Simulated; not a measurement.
# Quasiparticle gap of WSO (2H monolayer (Janus)), part 2 of 2

Aim: the quasiparticle gap of WSO (2H monolayer (Janus)), starting from HSE06.

HSE06, then G0W0 on it, plane waves, PAW. Known limits of the many-body steps: finite bands, screening cutoff and k mesh; no spin-orbit coupling in G0W0.

So far. Step 2 (The starting point: HSE06): Over mesh and listed points the gap is 2.139 eV, from k = Γ to k = (0.333, 0.333, 0.000). The least direct gap found is 3.117 eV, at k = (0.050, 0.000, 0.000). The program's warnings for this run: metallic iterate; xc potential rough in thin density.

In doubt: masses and optical values from hybrid runs of this build are listed as unsure, which bears on the screening that GW takes from such a start.

**3. The quasiparticle correction**

G0W0 replaces the xc potential by a self-energy built once from the orbitals of the start. Levels are corrected in the window of bands that the input names, at points of the mesh.

This step: G0W0 on HSE06, plane waves, PAW; PAW set soft_1.

input.yaml reads:

```yaml
crystal:
  lattice:
    - [3.0054232082, 0.0, 0.0]
    - [-1.5027116041, 2.6027728474, 0.0]
    - [0.0, 0.0, 28.8]
  atoms:
    - { symbol: W, position: [0.3333333333, 0.6666666667, 0.5081420806] }
    - { symbol: O, position: [0.6666666667, 0.3333333333, 0.5486219072] }
    - { symbol: S, position: [0.6666666667, 0.3333333333, 0.4513780928] }
  periodic: [true, true, false]
kpoints:
  mp_grid: { grid: [6, 6, 1] }
hamiltonian:
  xc: hse06
  pseudopotentials: { kind: paw, paw: { folder: soft_1 } }
scf:
  occupations: { method: fixed }
gw:
  n_empty_bands: 202
  ecut_chi: 54.0
  qp_bands: [v2, c2]
  qp_kpoints: band_edges
  screening: { model: contour_deformation }
```

Launch:

```
> dft run input.yaml --threads 4 --pin off --max-ram 17510MiB --backend cpu --events-out ev --progress --plain --runs-dir out
```

Numbers of over 12 decimals in the logs are rounded to 6 here.

Log:

```text
[...]
Crystal: 3 atoms, lattice volume = 225.286 Å³
Basis set: ecut = 420 eV, 4249 PW (Γ)
Bands: 17, of which v1, the nominal top of the filled ones, is band 13 counted from 1 (12 counted from 0)
Symmetry: 6 space group operations
[...]
k-points: 7 of 36 (time reversal used)
[...]
SCF iter   8: F=-11856.779628 eV  HF=-11856.779630 eV  |F-HF|=1.80e-6  |Δ(HF+E_count)|=   2.17e-4  Δρ=7.20e-5  dr2=6.15e-6  ethr=6.45e-6  ⟨swp⟩=2.9  Hψ=283  notcnv=0
SCF 1 stopped early in 8 iterations: F = -11856.779628 eV  dr2 = 6.15e-6
[...]
Frozen-core exchange: fock
SCF iter   1: F=—  HF=-11857.814393 eV  |F-HF|=—  |Δ(HF+E_count)|=         —  Δρ=4.76e-3  dr2=9.58e-2  ethr=2.36e-7  ⟨swp⟩=9.1  Hψ=761  notcnv=0
[...]
SCF iter   9: F=-11857.797681 eV  HF=-11857.797681 eV  |F-HF|=2.56e-8  |Δ(HF+E_count)|=   6.64e-6  Δρ=1.78e-6  dr2=1.41e-6  ethr=7.99e-8  ⟨swp⟩=3.0  Hψ=307  notcnv=0
SCF 2 stopped early in 9 iterations: F = -11857.797681 eV  dr2 = 1.41e-6
[...]
hybrid outer 1: dexx = +9.371e-3 eV, tail = 1.53e-5 eV
[...]
Frozen-core exchange: fock
SCF iter   1: F=—  HF=-11857.797653 eV  |F-HF|=—  |Δ(HF+E_count)|=         —  Δρ=2.49e-5  dr2=1.09e-6  ethr=2.95e-7  ⟨swp⟩=3.0  Hψ=291  notcnv=0
[...]
SCF iter   4: F=-11857.797653 eV  HF=-11857.797653 eV  |F-HF|=4.56e-9  |Δ(HF+E_count)|=   2.65e-8  Δρ=1.70e-6  dr2=4.86e-8  ethr=1.97e-11  ⟨swp⟩=3.9  Hψ=610  notcnv=0  defer=1
SCF 3 converged in 4 iterations: F = -11857.797653 eV  dr2 = 4.86e-8
[...]
NSCF: frozen V_eff on 7 k-points
Exchange-term sweep: 0 of 7 (spin, k) points
Exchange-term sweep: 1 of 7 (spin, k) points
Exchange-term sweep: 2 of 7 (spin, k) points
Exchange-term sweep: 3 of 7 (spin, k) points
Exchange-term sweep: 4 of 7 (spin, k) points
Exchange-term sweep: 5 of 7 (spin, k) points
Exchange-term sweep: 6 of 7 (spin, k) points
Exchange-term sweep: 7 of 7 (spin, k) points
G₀W₀ screening: q 1/7
[... further progress lines ...]
[...]
Free energy (F): -11857.797653 eV
Frozen-core exchange: fock
[...]
Internal energy: -11857.797653 eV  (E = F + TS)
E sigma→0 (E₀):  -11857.797653 eV
Fermi energy:    -6.146527 eV
[...]
--- Band table (eV; the first three rows and the last of 7) ---
  k-point 0: bands = [... 9 lower, -10.1304, -8.6100, -8.6100, -6.1465, -3.0255, -3.0255]
  k-point 1: bands = [... 9 lower, -10.4610, -9.3186, -8.9507, -6.8168, -3.3788, -3.1127]
  k-point 2: bands = [... 9 lower, -11.7933, -9.5950, -8.9725, -7.8925, -3.2996, -2.8920]
  k-point 6: bands = [... 9 lower, -11.9388, -10.9501, -9.8824, -7.1424, -4.0073, -2.1376]
  the weakly bound empty levels are not read free of the cell's end (exact_exchange)
  guard bands above this table: 2 of the run's 17 bands. The solve was not asked for them (output.publish_guard_bands: true or output.eigenvalues: true publishes all)
--- G₀W₀: contour deformation, 6 samples at zero and on the imaginary axis and 2 off it, 36 q-points, 202 empty bands' worth ---
  eigenvalues of the whole cell's RPA ε∞ on this k-mesh (on a slab, of 1 + 4πα/V) = 1.1387, 2.7602, 2.7602; static W/v taken at q = 0 is 0.559053
  bands read: the sum over 215 bands ends inside a degenerate multiplet in 1 slot, whose members it reads at an even weight; the widest, k=0: bands 215 to 216 (counted from 1) at 1/2 each
  gw.qp_kpoints: band_edges: 7 of 7 stored k-points solved, in 1 pass; an edge of the gap read off the rows below is read off those points alone
    ik  band        ε_KS         Σx   Σc(E_QP)       V_xc       Z   E_QP_lin       E_QP  E_QP is
     0    12     -8.6100   -20.9744     1.9187   -19.3245  0.7696    -8.3423    -8.3411  root
     0    13     -6.1465   -20.8133     1.3921   -19.6726  0.7724    -5.8959    -5.8951  root
     0    14     -3.0255   -16.2716    -3.4464   -20.5857  0.7680    -2.1436    -2.1579  root
     0    15     -3.0255   -16.2716    -3.4464   -20.5857  0.7680    -2.1436    -2.1579  root
     1    12     -8.9507   -20.4406     1.9284   -18.7453  0.7682    -8.7183    -8.7175  root
     1    13     -6.8168   -21.2785     1.6172   -19.9445  0.7683    -6.5347    -6.5336  root
     1    14     -3.3788   -14.0694    -3.3302   -18.1552  0.7765    -2.6130    -2.6232  root
     1    15     -3.1127   -15.7876    -3.3521   -19.9822  0.7680    -2.2567    -2.2701  root
     2    12     -8.9725   -20.4981     2.2414   -18.4943  0.7682    -8.7358    -8.7349  root
     2    13     -7.8925   -20.7222     1.8866   -19.0982  0.7625    -7.6310    -7.6299  root
     2    14     -3.2996   -13.8609    -3.5817   -18.1541  0.7743    -2.5785    -2.5882  root
     2    15     -2.8920   -16.0293    -3.7753   -20.5917  0.7662    -2.0925    -2.1050  root
     3    12     -8.7978   -20.7732     2.4658   -18.5660  0.7685    -8.5402    -8.5392  root
     3    13     -7.6937   -20.6048     1.9464   -18.9084  0.7681    -7.4446    -7.4436  root
     3    14     -2.8283   -14.2647    -3.9434   -18.8824  0.7646    -2.1438    -2.1540  root
     3    15     -2.3675   -16.8596    -4.1710   -21.7827  0.7575    -1.6016    -1.6155  root
     4    12     -9.1480   -20.2474     2.5665   -17.8746  0.7626    -8.9549    -8.9543  root
     4    13     -7.5660   -21.2566     1.8091   -19.7382  0.7646    -7.2766    -7.2753  root
     4    14     -3.6663   -14.0932    -3.3101   -18.1490  0.7787    -2.9110    -2.9207  root
     4    15     -2.7369   -15.4427    -3.7873   -19.9895  0.7627    -1.9647    -1.9774  root
     5    12     -9.5949   -21.4561     3.1420   -18.5606  0.7508    -9.3496    -9.3484  root
     5    13     -7.4975   -20.4481     1.5111   -19.1717  0.7709    -7.2636    -7.2628  root
     5    14     -3.3508   -15.3188    -3.4750   -19.5518  0.7701    -2.5819    -2.5929  root
     5    15     -2.3561   -15.1553    -4.0464   -19.9433  0.7627    -1.6016    -1.6146  root
     6    12     -9.8824   -22.3324     3.4279   -19.2064  0.7401    -9.5824    -9.5806  root
     6    13     -7.1424   -19.9428     1.0294   -19.1126  0.7761    -6.9438    -6.9433  root
     6    14     -4.0073   -16.1486    -3.2794   -20.2244  0.7751    -3.2003    -3.2109  root
     6    15     -2.1376   -13.1082    -3.8927   -17.7275  0.7699    -1.3996    -1.4111  root
```

Run time: 73 s. Hardware: 4 threads of Intel Xeon 6975P-C (Granite Rapids), shared host; peak memory 2.6 GiB; 4.1 min of CPU time.

Numbers from this step:

```yaml
bands_summed: 215
plane_waves_in_the_screening_matrix: 197
q_points_in_the_mesh: 36
g0w0_gap_over_the_corrected_points: 2.684 eV
k_of_the_valence_top: 0, 0, 0
k_of_the_conduction_bottom: 0.3333, 0.3333, 0
starting_gap_on_the_mesh: 2.139 eV
z_at_the_valence_top: 0.7724
z_at_the_conduction_bottom: 0.7751
least_direct_g0w0_gap_over_the_corrected_points: 3.732 eV
```

Over all 7 irreducible mesh points the G0W0 gap is 2.684 eV, from k = Γ to k = (0.333, 0.333, 0.000). The HSE06 gap of this run on the mesh is 2.139 eV. The two states that bound the G0W0 gap lie that far apart at the start, so the correction of the gap is 2.684 − 2.139 = +0.545 eV. The program's warnings for this run: metallic iterate.

Labels follow the order of the start: v1 is the top filled band, c1 the lowest empty one; levels that stay degenerate share a row, the window can cut a multiplet, doubted levels are not marked in this list, bands outside the window were not corrected, and the list may be a part of the corrected levels. The levels before and after the correction (eV, zero at the valence-band top of each column):

|  | conduction bottom | valence top |
| --- | --- | --- |
| HSE06 | 2.14 | 0.00 |
| G0W0 | 2.68 | 0.00 |

```
                    level  occupation  energy (eV)
HSE06                Γ v2           2       -2.463
HSE06                Γ v1           2        0.000
HSE06             Γ c1-c2           0        3.121
HSE06  (0.333 0.333 0) v2           2       -3.736
HSE06  (0.333 0.333 0) v1           2       -0.996
HSE06  (0.333 0.333 0) c1           0        2.139
HSE06  (0.333 0.333 0) c2           0        4.009
 G0W0                Γ v2           2       -2.446
 G0W0                Γ v1           2        0.000
 G0W0             Γ c1-c2           0        3.737
 G0W0  (0.333 0.333 0) v2           2       -3.685
 G0W0  (0.333 0.333 0) v1           2       -1.048
 G0W0  (0.333 0.333 0) c1           0        2.684
 G0W0  (0.333 0.333 0) c2           0        4.484
```

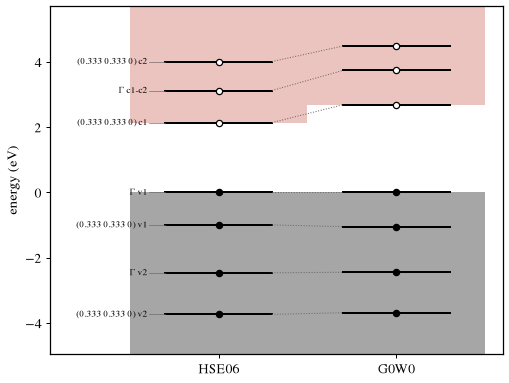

Levels before and after the correction. Shaded: valence and conduction bands. Filled marks are occupied levels, open marks empty ones.

The parts of the quasiparticle energy for the two states that bound the G0W0 gap, in eV on the run's own scale (QP = start + Σx + Σc − Vxc, with Σc at the quasiparticle energy):

```
             edge                      k  band   start       Σx      Σc      Vxc      Z      QP
      valence top                      Γ    13  −6.146  −20.813   1.392  −19.673  0.772  −5.895
conduction bottom  (0.333, 0.333, 0.000)    14  −4.007  −16.149  −3.279  −20.224  0.775  −3.211
```

For a hybrid start, Vxc holds its share of exact exchange.

**4. Side by side**

Each gap is the least one over the points named; times are wall times on shared hosts, not benchmarks. A G0W0 time includes the run's own self-consistent start. Runs with listed points see these and the mesh alone, so an edge that moves elsewhere is missed.

```
     level   mesh       files, cutoff  bands summed, screening                         points  gap (eV)  valence top      conduction bottom  least direct gap (eV)  time
     HSE06  6×6×1  soft_1 PAW, 420 eV                        -         mesh and listed points     2.139            Γ  (0.333, 0.333, 0.000)                  3.117  26 s
G0W0@HSE06  6×6×1  soft_1 PAW, 420 eV               215, 54 eV  all 7 irreducible mesh points     2.684            Γ  (0.333, 0.333, 0.000)                  3.732  73 s
```

**5. Outcome**

| Item | Value |
| --- | --- |
| HSE06 gap over mesh and listed points | 2.139 eV, from k = Γ to k = (0.333, 0.333, 0.000) |
| G0W0@HSE06 gap over all 7 irreducible mesh points | 2.684 eV, from k = Γ to k = (0.333, 0.333, 0.000) |
| GW settings | 6×6×1 mesh, 202 empty bands, screening to 54 eV, PAW set soft_1 files |
| known limits | finite bands, screening cutoff and k mesh; no spin-orbit coupling in G0W0 |

What this shows: Over all 7 irreducible mesh points the G0W0 gap is 2.684 eV, from k = Γ to k = (0.333, 0.333, 0.000). The HSE06 gap of this run on the mesh is 2.139 eV. The two states that bound the G0W0 gap lie that far apart at the start, so the correction of the gap is 2.684 − 2.139 = +0.545 eV. The valence state moves by −5.895 − (−6.146) = +0.251 eV and the conduction state by −3.211 − (−4.007) = +0.796 eV, on the run's own scale; how far single levels stand from their limit in bands is not shown. Both edges that HSE06 shows over mesh and listed points lie at k points where levels were corrected. Levels at other points were not corrected, so a lower G0W0 gap elsewhere in the zone is not ruled out. No second run with other bands and screening cutoff is shown, so the distance to the basis limit is not known. On another start, G0W0@PBE runs of this series (6×6×1 mesh, soft_1 PAW; not shown as steps) give 2.633 eV with 84 bands and 27 eV, 2.436 eV with 215 bands and 54 eV, 2.393 eV with 449 bands and 90 eV and 2.406 eV with 815 bands and 135 eV. G0W0 on other starts in this series, not shown as steps and not all at these settings: 2.436 eV on PBE (6×6×1, soft_1 PAW, 215 bands, 54 eV). Two runs of this series at another level, not shown as steps, test spin-orbit coupling. PBE+SOC against PBE: 1.520 − 1.553 = −0.033 eV, with the same mesh, set of files (read in its fully relativistic form for the spin-orbit run) and cutoff, and both edges at the same k points. What spin-orbit coupling does to the G0W0 levels was not computed, so no sum with the G0W0 gap is formed. For the G0W0 step: the program's warnings for this run: metallic iterate. The G0W0 runs are scalar-relativistic. No pair of G0W0 runs that differ in the mesh alone is shown (6×6×1 is a supercell whose nearest images lie 18 Å apart), so the error from the mesh is not known here. G0W0 is shown with one set of atomic data (soft_1 PAW), so the error from the files is not known here.

[Paths, hosts, dates, memory and timing lines, banners, echoed tables and standing remarks are left out of the program output.]

[Logs are printed without paths, hosts, clocks, repeated set-up lines and the standing remarks that a program may print on its own settings, such as how far it seeks lower states.]

[Runs of the session that timed out or met a known fault of the program may be left out.]

[Cells called generated may have been cut or substituted from an entry of the Crystallography Open Database or the Materials Project.]

[Hosts, paths, dates, database ids (printed as entryN), source tags and the programs' standing remarks are cut or masked in the printed files.]
